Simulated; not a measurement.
W3F: single-point calculation

W3F (Pm-3n, 8 atoms in the cell), computed with DFT PBE, scalar-relativistic, plane waves, PAW, spin-polarised.

The structure was made by swapping elements on the sites of another compound; it need not be a known phase. It belongs to a series of runs on one base structure; here: A15 type (Pm-3n, No. 223). Figures and captions count atoms from 1; the log counts them from 0 in places.

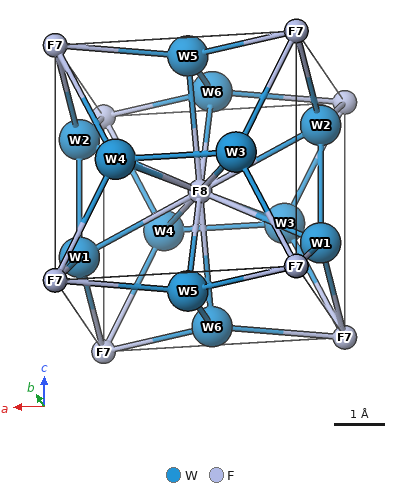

Fig. 1: The input geometry (ball-and-stick view of the cell of the calculation, seen at an oblique angle; atoms are numbered from 1 in the order of the input). Near neighbours in the crystal (not all of them lie inside the picture): W has 4 F at 2.77 Å and 2 W at 2.48 Å; F has 12 W at 2.77 Å.

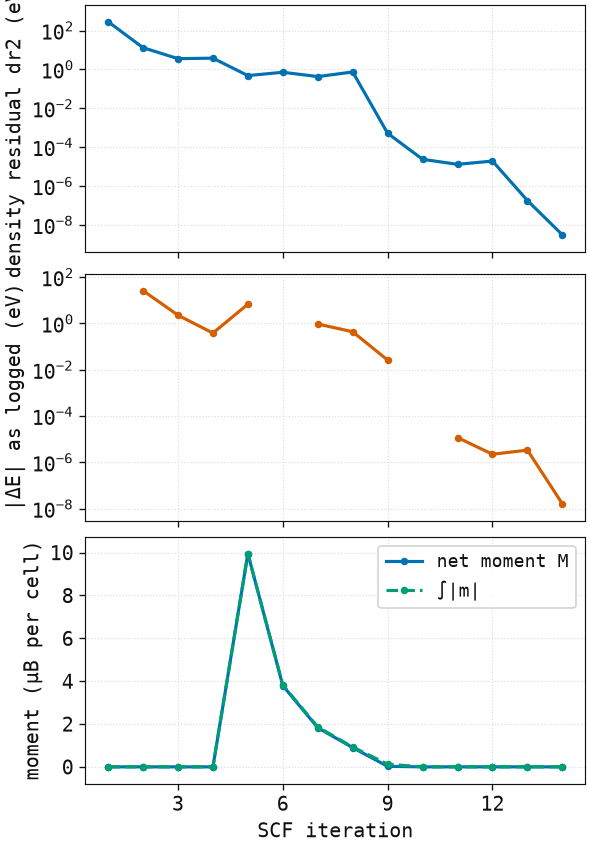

Fig. 2: Convergence of the self-consistent field: density residual dr2, size of the energy change and magnetic moment against the SCF iteration. The residual falls almost steadily, with no more than small rises. The net moment starts and ends at 0.0 μB per cell, with excursions between 0.0 and 9.9 on the way, and ∫|m| falls to zero.

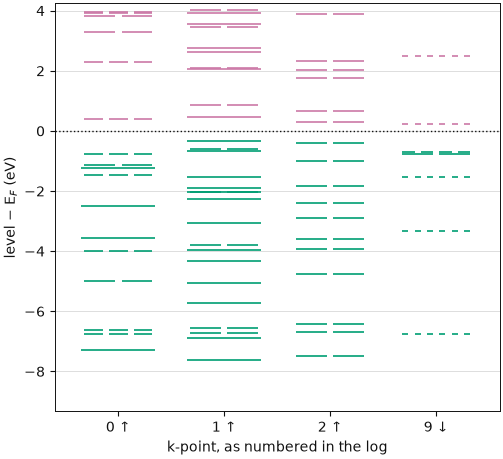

Fig. 3: Kohn–Sham levels near the Fermi level (dotted) at the few k-points that the log prints; levels within 0.02 eV of each other stand side by side. The system is metallic on the full mesh.

The input and output of the run follow.

### The input
```yaml
crystal:
  lattice:
    - [4.9538790867, 0.0, 0.0]
    - [0.0, 4.9538790867, 0.0]
    - [0.0, 0.0, 4.9538790867]
  atoms:
    - { symbol: W, position: [0.0, 0.5, 0.25] }
    - { symbol: W, position: [0.0, 0.5, 0.75] }
    - { symbol: W, position: [0.25, 0.0, 0.5] }
    - { symbol: W, position: [0.75, 0.0, 0.5] }
    - { symbol: W, position: [0.5, 0.75, 0.0] }
    - { symbol: W, position: [0.5, 0.25, 0.0] }
    - { symbol: F, position: [0.0, 0.0, 0.0] }
    - { symbol: F, position: [0.5, 0.5, 0.5] }
basis:
  ecutwfc: 420
kpoints:
  mp_grid: { grid: [4, 4, 4] }
hamiltonian:
  xc: pbe
scf:
  occupations: { method: gaussian, width: 0.1 }
  lower_state_search: "off"
output:
  forces: true
  stress: true
  eigenvalues: true
  populations: true
magnetization:
  spin_polarized: true
```

Command:
```bash
dft run input.yaml --threads 1 --pin off --max-ram 2560MiB --backend cpu --events-out ev --progress --plain --runs-dir out
```

### Output
```
band count auto-derived: 69 (N_el = 98.0; filled up to band 49; 59 by the electrons, moments and atoms)
Engine: dft, x86_64-unknown-linux-gnu
Pseudopotentials: kind: paw
Pseudopotential: W, paw, valence charge 14, recommended cutoff 420 eV (normal), W.paw
Pseudopotential: F, paw, valence charge 7, recommended cutoff 420 eV (normal), F.paw
Functional definition: PBE
  parameter kappa = 0.804
  parameter beta = 0.06672455060314922
  exchange = pbe_x(kappa = kappa, mu = beta*pi^2/3)
  correlation = pbe_c(beta = beta)
Crystal: 8 atoms, lattice volume = 121.573 Å³
Basis set: ecut = 420 eV, 2373 PW (Γ), exchange–correlation on 72×72×72 points (8 copies of the dense FFT grid, shifted against one another)
Bands: 69, of which v1, the nominal top of the filled ones, is band 49 counted from 1 (48 counted from 0)
Symmetry: 48 space group operations
Space group: Pm-3n (ITA 223), of the structure as read, at distance tolerance 5.0e-5 Å
k-points: 10 of 64
Non-local potential: W, projectors of the file, l = 0: 3, l = 1: 2, l = 2: 2, l = 3: 1
Non-local potential: F, projectors of the file, l = 0: 2, l = 1: 2, l = 2: 1
PAW form: soft (Blöchl's): semilocal exchange-correlation on the pseudo side does not see the compensation charge
PAW one-centre angular grid: W, 590 points (default); XC on 64 Gauss nodes
PAW one-centre angular grid: F, 110 points (default); XC on 64 Gauss nodes
Initial density: superposition of atomic densities (chi_scale 0.1, normalization cell, long waves kept (reshape's long-wave potential 0.01 eV rms))
Initial wavefunctions: pseudopotential atomic-orbital guess
Functional: x = pbe(κ = 0.804, μ = 0.2195149727645171), c = pbe(β = 0.06672455060314922)
SCF iter   1: F=—  HF=-63943.368786 eV  |F-HF|=—  |Δ(HF+E_count)|=         —  Δρ=2.18e-1 (↑2.18e-1 ↓2.18e-1)  dr2=2.85e2  dr2_m=0.00e0  M=0.000 μB ∫|m|=0.000 μB  β_m=0.30  ethr=3.10e-3  ⟨swp⟩=5.7  Hψ=2870  notcnv=0  defer=2
preconditioner: auto → Resta (q_TF=auto, 2.632 Å⁻¹)  ε∞=11.2  [insulator: Δε(μ)=0.173 eV  Ē_g=7.464 eV  σ=0.100 eV  W_gap=0.55  n_scr=32 (ndim 8)  ℏωp=23.8 eV  f_vac=0.000  D(μ)=3.88/eV (n_scr^D=26)  ε∞_Penn≈11.2]
spin=Collinear: Resta preconditioning applied to the charge; magnetization (m = ρ↑ − ρ↓) channel mixes plain (no charge-response kernel on spin).
SCF iter   2: F=—  HF=-63917.050874 eV  |F-HF|=—  |Δ(HF+E_count)|=    2.63e1  Δρ=7.10e-2 (↑7.10e-2 ↓7.10e-2)  dr2=1.31e1  dr2_m=0.00e0  M=0.000 μB ∫|m|=0.000 μB  β_m=0.28  ethr=3.10e-3  ⟨swp⟩=4.0  Hψ=1631  notcnv=0  defer=133
SCF iter   3: F=—  HF=-63914.772220 eV  |F-HF|=—  |Δ(HF+E_count)|=    2.28e0  Δρ=3.47e-2 (↑3.47e-2 ↓3.47e-2)  dr2=3.58e0  dr2_m=0.00e0  M=0.000 μB ∫|m|=0.000 μB  β_m=0.64  ethr=3.10e-3  ⟨swp⟩=3.0  Hψ=1175  notcnv=0  defer=120
SCF iter   4: F=—  HF=-63914.386348 eV  |F-HF|=—  |Δ(HF+E_count)|=   3.86e-1  Δρ=2.51e-2 (↑2.51e-2 ↓2.51e-2)  dr2=3.79e0  dr2_m=0.00e0  M=0.000 μB ∫|m|=0.000 μB  β_m=0.72  ethr=3.10e-3  ⟨swp⟩=2.9  Hψ=1187  notcnv=0  defer=110
SCF iter   5: F=—  HF=-63907.571342 eV  |F-HF|=—  |Δ(HF+E_count)|=    6.82e0  Δρ=5.65e-2 (↑5.65e-2 ↓5.52e-2)  dr2=4.80e-1  dr2_m=3.41e0  M=9.950 μB ∫|m|=9.950 μB  ethr=3.10e-3  ⟨swp⟩=1.9  Hψ=853  notcnv=0  defer=107
Mixer restart at iter 5: flushing history
SCF iter   6: F=—  HF=-63912.383470 eV  |F-HF|=—  |Δ(HF+E_count)|=         —  Δρ=3.50e-2 (↑3.50e-2 ↓3.33e-2)  dr2=7.14e-1  dr2_m=1.20e0  M=3.792 μB ∫|m|=3.815 μB  β_m=0.72  ethr=4.90e-4  ⟨swp⟩=3.0  Hψ=2338  notcnv=0  defer=274
SCF iter   7: F=—  HF=-63913.331759 eV  |F-HF|=—  |Δ(HF+E_count)|=   9.48e-1  Δρ=2.88e-2 (↑1.93e-2 ↓2.88e-2)  dr2=4.27e-1  dr2_m=4.90e-1  M=1.825 μB ∫|m|=1.863 μB  β_m=0.86  ethr=4.90e-4  ⟨swp⟩=2.7  Hψ=2064  notcnv=0  defer=239
SCF iter   8: F=—  HF=-63913.771072 eV  |F-HF|=—  |Δ(HF+E_count)|=   4.39e-1  Δρ=1.96e-2 (↑1.96e-2 ↓1.31e-2)  dr2=7.38e-1  dr2_m=9.63e-2  M=0.897 μB ∫|m|=0.925 μB  β_m=0.84  ethr=4.35e-4  ⟨swp⟩=2.6  Hψ=2080  notcnv=0  defer=229
SCF iter   9: F=—  HF=-63913.744887 eV  |F-HF|=—  |Δ(HF+E_count)|=   2.62e-2  Δρ=1.77e-3 (↑1.77e-3 ↓1.53e-3)  dr2=5.17e-4  dr2_m=2.89e-3  M=0.025 μB ∫|m|=0.123 μB  β_m=0.87  ethr=4.35e-4  ⟨swp⟩=2.0  Hψ=2072  notcnv=0  defer=213
Mixer restart at iter 9: flushing history
SCF iter  10: F=—  HF=-63913.749456 eV  |F-HF|=—  |Δ(HF+E_count)|=         —  Δρ=1.12e-4 (↑1.12e-4 ↓1.12e-4)  dr2=2.37e-5  dr2_m=0.00e0  M=0.000 μB ∫|m|=0.000 μB  β_m=0.87  ethr=5.28e-7  ⟨swp⟩=5.2  Hψ=1739  notcnv=0  defer=102
SCF iter  11: F=—  HF=-63913.749468 eV  |F-HF|=—  |Δ(HF+E_count)|=   1.18e-5  Δρ=5.96e-5 (↑5.96e-5 ↓5.96e-5)  dr2=1.31e-5  dr2_m=0.00e0  M=0.000 μB ∫|m|=0.000 μB  β_m=0.91  ethr=2.42e-8  ⟨swp⟩=2.0  Hψ=1024  notcnv=0  defer=102
SCF iter  12: F=—  HF=-63913.749470 eV  |F-HF|=—  |Δ(HF+E_count)|=   2.24e-6  Δρ=7.48e-5 (↑7.48e-5 ↓7.48e-5)  dr2=1.93e-5  dr2_m=0.00e0  M=0.000 μB ∫|m|=0.000 μB  β_m=0.70  ethr=1.33e-8  ⟨swp⟩=2.0  Hψ=831  notcnv=0  defer=102
SCF iter  13: F=—  HF=-63913.749466 eV  |F-HF|=—  |Δ(HF+E_count)|=   3.37e-6  Δρ=5.24e-6 (↑5.24e-6 ↓5.24e-6)  dr2=1.80e-7  dr2_m=0.00e0  M=0.000 μB ∫|m|=0.000 μB  β_m=0.85  ethr=1.33e-8  ⟨swp⟩=2.0  Hψ=817  notcnv=0  defer=102
SCF iter  14: F=-63913.749466 eV  HF=-63913.749466 eV  |F-HF|=2.06e-9  |Δ(HF+E_count)|=   1.62e-8  Δρ=6.68e-7 (↑6.68e-7 ↓6.68e-7)  dr2=3.09e-9  dr2_m=0.00e0  M=0.000 μB ∫|m|=0.000 μB  ethr=1.02e-10  ⟨swp⟩=9.9  Hψ=2617  notcnv=0
SCF 1 converged in 14 iterations: F = -63913.749466 eV  dr2 = 3.09e-9
  greatest PAW one-centre occupation: 1.000 electrons in one spin orbital (limit 2), on the W atom at site 3 (counted from 0), in its partial waves of l = 0
SCF converged after 14 iterations
Magnetization: 0.0000 μB (49.0000 up, 49.0000 down)
Absolute magnetization: 0.0000 μB (∫|ρ↑−ρ↓|)
Spin contamination: 0.0000 ħ² per cell (⟨S²⟩ above its minimum at these occupations)
Per-site moments (μB) at R_I (Å): [(0.0, 1.0217375616318747), (0.0, 1.0217375616318747), (0.0, 1.0217375616318747), (0.0, 1.0217375616318747), (0.0, 1.0217375616318747), (0.0, 1.0217375616318747), (0.0, 1.1423373214868768), (0.0, 1.1423373214868768)]
Free energy (F): -63913.749466 eV
Harris-Foulkes:  -63913.749466 eV  (|F-HF|=2.06e-9)
Internal energy: -63913.707760 eV  (E = F + TS)
E sigma→0 (E₀):  -63913.728613 eV
Entropy (-TS):   -0.041707 eV (-5.213 meV/atom)
Fermi energy:    18.216030 eV
--- Per-component energies (eV) ---
  E_band       = -732.283007
  E_kinetic    = 3100.236735
  E_local      = -5069.054878  (includes V_loc(G=0)·N_el)
  E_nonlocal   = 160.910515
  E_hartree    = 1790.880670
  E_xc         = -1751.459486
  E_vxc        = -1624.848785  (∫ρ·V_xc dr)
  E_paw        = -51775.739088  (= ΣΔE_a)
  E_vpaw       = -881.291336  (= ΣTr[D̂ρ^β])
  E_aug_tail   = 0.003686  (compensation charges beyond the density's cutoff)
  E_ewald      = -10369.485914
  E_smearing   = -0.041707  (= −TS)
  E_closure    = -0.000000  (closes the sum)
  Σ components = -63913.749466   (vs F -63913.749466, Δ=0.00e0)
--- Forces (eV/Å), atoms counted from 1 ---
  atom   1  W      0.00000000     0.00000000     0.00000000
  atom   2  W      0.00000000     0.00000000     0.00000000
  atom   3  W      0.00000000    -0.00000000     0.00000000
  atom   4  W      0.00000000     0.00000000     0.00000000
  atom   5  W      0.00000000     0.00000000     0.00000000
  atom   6  W     -0.00000000    -0.00000000     0.00000000
  atom   7  F      0.00000000     0.00000000     0.00000000
  atom   8  F      0.00000000     0.00000000    -0.00000000
  max |Σ_I F_I| component: 3.82e-17 eV/Å
--- Stress (GPa, compression-positive) ---
       -1.071817      -0.000000       0.000000
       -0.000000      -1.071817       0.000000
        0.000000       0.000000      -1.071817
  P = ⅓ Tr σ = -1.0718 GPa (-10.718 kbar)
--- Band table (eV; the first three rows and the last of 20) ---
  k-point 0 ↑: bands = ["-55.7825", "-55.7360", "-55.7360", "-55.5575", "-55.5575", "-55.5575", "-21.0500", "-21.0500", "-20.8788", "-20.2305", "-20.2305", "-20.2305", "-19.8289", "-19.8289", "-19.8289", "-19.8155", "-19.8155", "-19.8155", "-19.7087", "-19.7087", "-19.7087", "-18.9278", "-18.9278", "-18.9278", "-6.0054", "-5.9639", "10.9143", "11.4721", "11.4721", "11.4721", "11.5918", "11.5918", "11.5918", "13.2236", "13.2236", "14.2332", "14.2332", "14.2332", "14.6438", "15.7302", "16.7419", "16.7419", "16.7419", "16.9980", "17.0697", "17.0697", "17.4371", "17.4371", "17.4371", "18.6175", "18.6175", "18.6175", "20.5158", "20.5158", "20.5158", "21.5051", "21.5051", "22.0549", "22.0549", "22.1360", "22.1360", "22.1360", "22.1786", "22.1786", "22.1786", "25.7951", "25.7951", "25.7951", "27.6472"]
  k-point 1 ↑: bands = ["-55.7711", "-55.7411", "-55.7148", "-55.5858", "-55.5575", "-55.5575", "-21.0397", "-20.9829", "-20.6952", "-20.2224", "-20.2224", "-20.1621", "-19.8831", "-19.8831", "-19.8722", "-19.8115", "-19.7518", "-19.7518", "-19.7267", "-19.7267", "-19.7264", "-19.2595", "-18.9284", "-18.9284", "-5.9919", "-5.9637", "10.5858", "11.3145", "11.5097", "11.5097", "11.6732", "11.6732", "12.4762", "13.1427", "13.8967", "14.2451", "14.4205", "14.4205", "15.1390", "15.9373", "16.1731", "16.1985", "16.1985", "16.3161", "16.6865", "17.5521", "17.6129", "17.6129", "17.8877", "18.6652", "19.0825", "19.0825", "20.2613", "20.3034", "20.3034", "20.8478", "20.9907", "21.6634", "21.6634", "21.7681", "22.1480", "22.2360", "22.2360", "22.5210", "22.6098", "24.3630", "24.6720", "24.6720", "26.3273"]
  k-point 2 ↑: bands = ["-55.7540", "-55.7540", "-55.6527", "-55.6527", "-55.5575", "-55.5575", "-21.0102", "-21.0102", "-20.2151", "-20.2151", "-20.0308", "-20.0308", "-19.9940", "-19.9940", "-19.8981", "-19.8981", "-19.7691", "-19.7691", "-19.7596", "-19.7596", "-19.7116", "-19.7116", "-18.9289", "-18.9289", "-5.9710", "-5.9710", "10.7373", "10.7373", "11.5250", "11.5250", "11.7853", "11.7853", "13.4686", "13.4686", "14.2735", "14.2735", "14.6361", "14.6361", "15.3047", "15.3047", "15.8212", "15.8212", "16.3892", "16.3892", "17.2285", "17.2285", "17.8281", "17.8281", "18.5269", "18.5269", "18.8949", "18.8949", "19.9773", "19.9773", "20.2463", "20.2463", "20.5397", "20.5397", "22.1035", "22.1035", "22.6522", "22.6522", "22.7341", "22.7341", "22.7442", "22.7442", "22.7684", "22.7684", "27.1608"]
  k-point 9 ↓: bands = ["-55.6552", "-55.6552", "-55.6552", "-55.6552", "-55.6552", "-55.6552", "-20.1396", "-20.1396", "-20.0949", "-20.0949", "-20.0949", "-20.0949", "-20.0949", "-20.0949", "-19.8210", "-19.8210", "-19.8210", "-19.8210", "-19.8210", "-19.8210", "-19.7754", "-19.7754", "-19.7754", "-19.7754", "-5.9469", "-5.9469", "11.4746", "11.4746", "11.4746", "11.4746", "11.4746", "11.4746", "14.9015", "14.9015", "14.9015", "14.9015", "14.9015", "14.9015", "16.6780", "16.6780", "16.6780", "16.6780", "16.6780", "16.6780", "17.4384", "17.4384", "17.5255", "17.5255", "17.5255", "17.5255", "18.4565", "18.4565", "18.4565", "18.4565", "18.4565", "18.4565", "20.6983", "20.6983", "20.6983", "20.6983", "20.6983", "20.6983", "22.9106", "22.9106", "22.9106", "22.9106", "22.9106", "22.9106", "23.3753"]
--- Löwdin populations: 8 sites ---
  site symbol       q [e]    m [muB]
     0      W     13.7494     0.0000
     1      W     13.7494     0.0000
     2      W     13.7494     0.0000
     3      W     13.7494     0.0000
     4      W     13.7494     0.0000
     5      W     13.7494     0.0000
     6      F      7.4642     0.0000
     7      F      7.4642     0.0000
  spilling = 0.005872 (of n_electrons = 98.000000)
```

### File populations.tsv
```
# site	symbol	l	j	q_up	q_dn
# orbitals = lowdin
# n_electrons = 98.000000
# spilling = 0.005872
0	W	0_5S	-	0.982902	0.982902
0	W	0_6S	-	0.441694	0.441694
0	W	1_5P	-	2.989823	2.989823
0	W	2_5D	-	2.460258	2.460258
1	W	0_5S	-	0.982902	0.982902
1	W	0_6S	-	0.441694	0.441694
1	W	1_5P	-	2.989823	2.989823
1	W	2_5D	-	2.460258	2.460258
2	W	0_5S	-	0.982902	0.982902
2	W	0_6S	-	0.441694	0.441694
2	W	1_5P	-	2.989823	2.989823
2	W	2_5D	-	2.460258	2.460258
3	W	0_5S	-	0.982902	0.982902
3	W	0_6S	-	0.441694	0.441694
3	W	1_5P	-	2.989823	2.989823
3	W	2_5D	-	2.460258	2.460258
4	W	0_5S	-	0.982902	0.982902
4	W	0_6S	-	0.441694	0.441694
4	W	1_5P	-	2.989823	2.989823
4	W	2_5D	-	2.460258	2.460258
5	W	0_5S	-	0.982902	0.982902
5	W	0_6S	-	0.441694	0.441694
5	W	1_5P	-	2.989823	2.989823
5	W	2_5D	-	2.460258	2.460258
6	F	0_2S	-	0.996464	0.996464
6	F	1_2P	-	2.735653	2.735653
7	F	0_2S	-	0.996464	0.996464
7	F	1_2P	-	2.735653	2.735653
```

### Results in brief

| quantity | value |
| --- | --- |
| outcome | converged |
| space group (tolerance 0.01 Å) | Pm-3n (223) |
| electrons treated | 98 |
| free energy | −63913.7495 eV |
| Fermi energy | 18.216 eV |
| gap on the k-point mesh | none (metallic) |
| net moment of the cell | 0.00 μB |
| integrated absolute moment | 0.00 μB |
| pressure | −1.07 GPa |
| largest force (length of the vector) | under 0.001 eV/Å |
| hardware | 1 thread of Intel Xeon @ 2.50GHz (Skylake/Cascade Lake), 192 GiB of memory available, shared host |
| wall time | 15 s |
| peak memory | 0.5 GiB |

Warnings of the run: spin is on but no starting moments are given; the state was not tested for a lower one. Spin–orbit coupling is left out, which matters for W.
